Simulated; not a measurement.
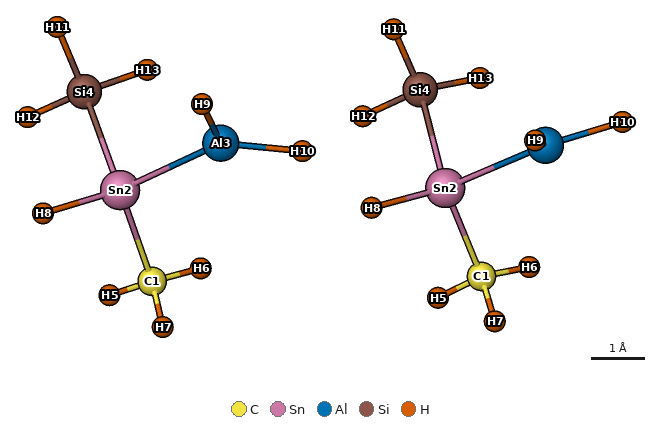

Two geometries of CH₉AlSiSn (coarse preliminary run), drawn at one scale. One is the start of a relaxation, the other its converged end. The picture is a ball-and-stick view, seen from a free direction.

All numbers below come from RKS PBE-D4/def2-SVP. (force threshold 0.03 eV/Å; at most 200 steps)

### Which geometry has the lower energy?

The left one is the relaxed one. The start comes from a force field. The largest move after the best rigid fit is that of H9, 0.70 Å. Largest moves by element: H 0.70 Å, Al 0.14 Å, Sn 0.12 Å, Si 0.12 Å, C 0.11 Å. Among the contacts that change: Si4–H13 1.398 → 1.508 Å, Si4–H11 1.419 → 1.507 Å, C1–Sn2 2.102 → 2.190 Å, Sn2–Si4 2.516 → 2.599 Å. Among the angles between lasting bonds that change: H11–Si4–H13 115.2° → 107.8°, Si4–Sn2–H8 111.4° → 106.0°, C1–Sn2–Al3 108.8° → 113.6°. Among other motions, groups turn about Sn2–Al3 by about 30°. After 14 accepted moves (15 points after the start) the energy has fallen by 10.2 kcal/mol. Largest force component: 2.5 eV/Å at the start, 0.013 eV/Å at the end. The line search rejected the trial step at point 14 of the run, counted from 0. The forces were under the threshold at step 4 (counted from 0), but the run went on from there.

A run of the calculation behind this (13 atoms in its input) needed 17 s of wall time on 4 threads of Intel Xeon Platinum 8488C. The command was `dft run in.yaml --threads 4 --pin off --events-out ev --progress --plain --max-ram 10444MiB`. The host was shared with other jobs. The program was a development build.
